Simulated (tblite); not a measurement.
# C3H11ClO2Si3: the cost of one run

Programs: tblite 0.8.0 and PySCF 2.14.0, with density-fitted response routines of our own. Each step states its level of theory. These are calculated values for one molecule in the gas phase, unless marked as measured. Atoms are numbered from 0 throughout.

### Step 1. Starting geometry

20 atoms, charge 0, multiplicity 1; geometry from: force field or distance geometry start.

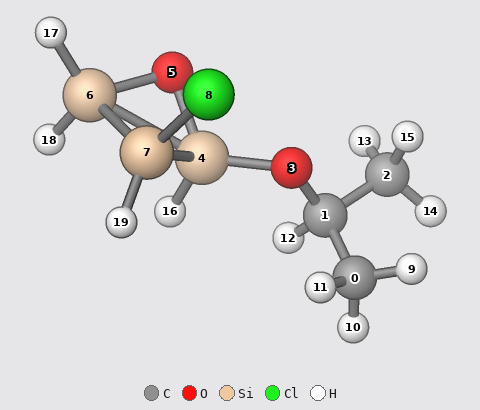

As it starts; carbon grey, oxygen red, silicon light orange, chlorine green, hydrogen white, atoms numbered; sticks join atoms by distance.

### Step 2. Relaxing the molecule with GFN2-xTB

Job settings and geometry (Å):

```
{"job": {"kind": "relax", "xc": "GFN2-xTB", "basis": "xTB"}, "charge": 0, "multiplicity": 1}
C     -2.229500     0.154800    -1.240500
C     -1.499300    -0.475900    -0.068700
C     -2.453100    -0.593200     1.103300
O     -0.486400     0.395700     0.333800
Si     1.077800    -0.262100     0.177800
O      2.041000    -0.279400     1.582700
Si     3.469100    -0.111300     0.603900
Si     2.420700     1.393100    -0.579100
Cl     1.903500     3.170400     0.319100
H     -3.116000     0.743800    -0.914700
H     -2.592000    -0.623900    -1.929100
H     -1.536000     0.797200    -1.829600
H     -1.114800    -1.441000    -0.409000
H     -2.004500    -1.309700     1.809300
H     -3.482000    -0.885400     0.780400
H     -2.452500     0.400400     1.620700
H      1.171300    -1.480300    -0.632200
H      4.593000     0.446400     1.353200
H      3.753600    -1.385100    -0.067300
H      2.531000     1.356000    -2.017100
```

Launch:

```sh
$ OMP_NUM_THREADS=1 python probes_run.py task.json out
```

The driver reads the jobs from task.json and runs them one after another.

**Question.** How long does this first job take on 1 thread of Arm Neoverse V1, shared host, and how much memory does it need?

About 1.9 s, with a peak of 0.18 GiB.
